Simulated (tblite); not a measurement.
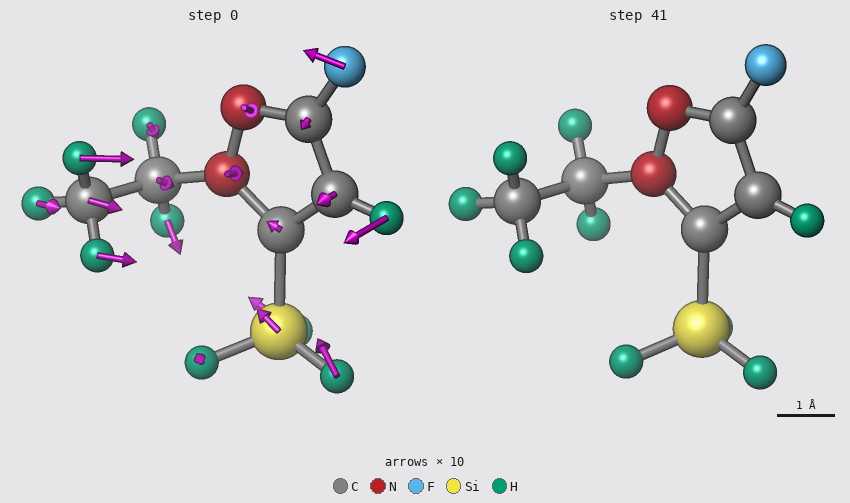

The structure of C5H9FN2Si before (left) and after (right) a relaxation, at one scale. The purple arrows give the displacements, magnified 10 times.

A ball-and-stick model, seen at a tilt.

Computed with tblite, GFN2-xTB geometry optimisation, gas phase. 

Question: Describe what moved and what it gained.

Answer: The energy falls by 0.093 eV in 41 geometry steps. The largest moves after the best rigid fit, 0.10 Å, are those of H atoms. Largest moves by element: H 0.10 Å, F 0.08 Å, C 0.07 Å, Si 0.06 Å, N 0.06 Å. Near-neighbour distances that change, for instance: C–N 1.391 → 1.353 Å, H–Si 1.485 → 1.459 Å, N–N 1.347 → 1.329 Å, C–Si 1.889 → 1.873 Å. Bond angles that change, for instance: H–C–H 106.0° → 109.5°, F–C–C 123.4° → 126.9°, N–C–F 124.0° → 121.1°. The run took 0.31 s on 1 thread of Arm Neoverse V1, with other jobs on the host.
